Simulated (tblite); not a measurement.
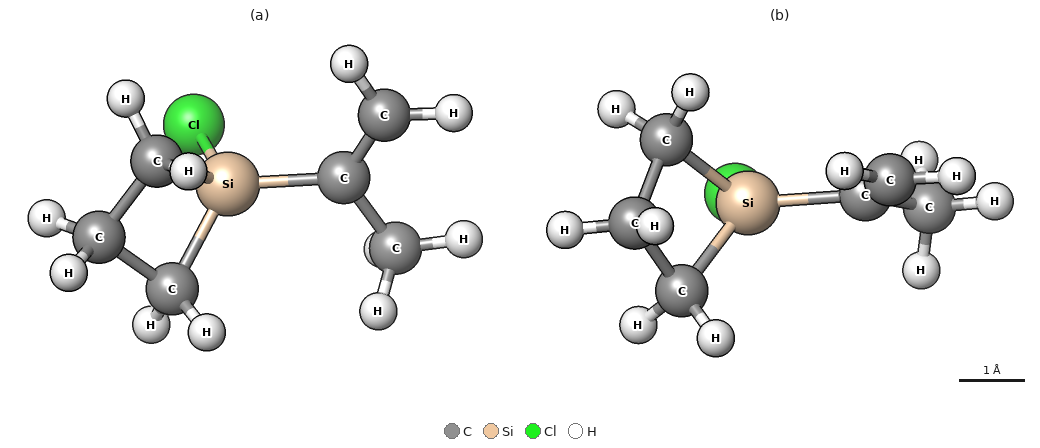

The structure of C$_{6}$H$_{11}$ClSi before (left) and after (right) a relaxation, at one scale.

A ball-and-stick model, seen at a tilt.

All numbers below come from GFN2-xTB geometry optimisation, gas phase (tblite 0.8.0). 

> Describe what moved and what it gained.

An H atom moves most after the best rigid fit: 1.94 Å. Largest moves by element: H 1.94 Å, Cl 1.26 Å, C 1.20 Å, Si 0.39 Å. Among the contacts that change: C–Si 1.819 → 1.893 Å, C–Si 1.865 → 1.913 Å, C–C 1.526 → 1.498 Å, C–C 1.570 → 1.543 Å. Among the angles between lasting bonds that change: C–C–C 95.7° → 100.6°, Si–C–H 113.5° → 118.1°, C–C–H 114.3° → 111.0°. Among other motions, torsion angles change about C–Si by about 70°, C–C by about 40°, C–C by about 40°. Over 196 geometry steps the energy falls by 32.6 kJ/mol. The run took 1.5 s on 1 thread of Arm Neoverse V2 (shared host).
